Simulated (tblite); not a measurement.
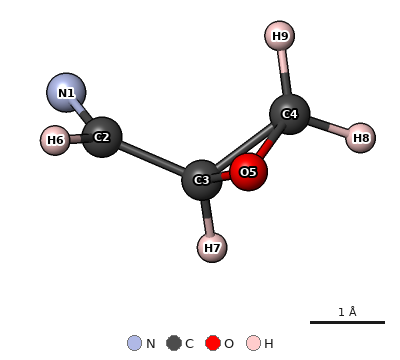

Starting structure of C$_{3}$H$_{4}$NO (multiplicity 2). A ball-and-stick model, seen at a tilt.

Computed with GFN2-xTB geometry optimisation, gas phase in tblite.

```xyz
9

N    -1.6152   -0.1178   -1.7100
C    -0.9513   -0.7601   -0.6045
C     0.4022   -0.3252   -0.1991
C     0.5675    0.8943    0.6693
O     0.6454   -0.4441    1.2131
H    -1.4377   -1.5892   -0.0547
H     1.2030   -0.5813   -0.8769
H     1.4963    1.4537    0.6029
H    -0.2966    1.4756    0.9348
```

Question: Where does the relaxation end?

Answer: Over 52 geometry steps the energy falls by 139.9 kJ/mol. The largest move after the best rigid fit is that of H6, 0.81 Å. Largest moves by element: H 0.81 Å, N 0.73 Å, O 0.24 Å, C 0.14 Å. Near-neighbour distances that change, for instance: N1–C2 1.441 → 1.219 Å, C4–O5 1.447 → 1.395 Å, C3–O5 1.438 → 1.389 Å, C3–C4 1.506 → 1.471 Å. Among the angles between lasting bonds that change: C3–C2–H6 119.1° → 111.3°, N1–C2–C3 120.1° → 126.6°, C2–C3–O5 113.6° → 118.1°. Among other motions, torsion angles change about C2–C3 by about 50°.

Step by step:

| step | E − E(0), kJ/mol |
| --- | --- |
| 0 | 0.00 |
| 1 | -124.89 |
| 2 | -129.32 |
| 3 | -132.32 |
| 4 | -133.36 |
| 5 | -133.68 |
| 6 | -133.93 |
| 7 | -134.03 |
| 8 | -134.18 |
| 9 | -134.23 |
| 10 | -134.26 |
| 12 | -134.32 |
| 14 | -134.36 |
| 17 | -134.47 |
| 19 | -134.71 |
| 21 | -135.24 |
| 23 | -136.30 |
| 25 | -136.92 |
| 28 | -137.93 |
| 30 | -138.60 |
| 32 | -139.07 |
| 34 | -139.41 |
| 37 | -139.58 |
| 39 | -139.77 |
| 41 | -139.84 |
| 43 | -139.88 |
| 45 | -139.90 |
| 48 | -139.92 |
| 50 | -139.92 |
| 52 | -139.93 |

The structure at the end:

```xyz
9

N    -1.3768   -0.7927   -1.8425
C    -0.9796   -0.6660   -0.6974
C     0.4014   -0.2623   -0.2686
C     0.5552    0.8033    0.7344
O     0.7868   -0.5386    1.0369
H    -1.6341   -0.8351    0.1705
H     1.1605   -0.3891   -1.0344
H     1.4296    1.4420    0.6956
H    -0.3294    1.2444    1.1805
```

The end point in the same view:

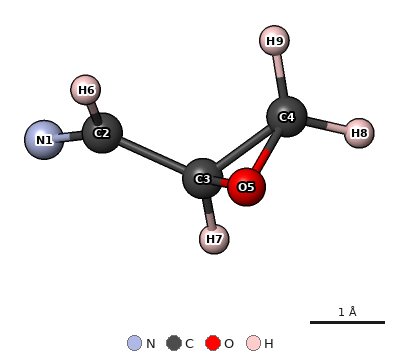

The GFN2-xTB geometry optimisation behind this (9 atoms in its input) took 0.16 s of wall time on one thread of Arm Neoverse V1, with a peak memory of 0.17 GiB. The host was shared with other jobs, which can slow a run.
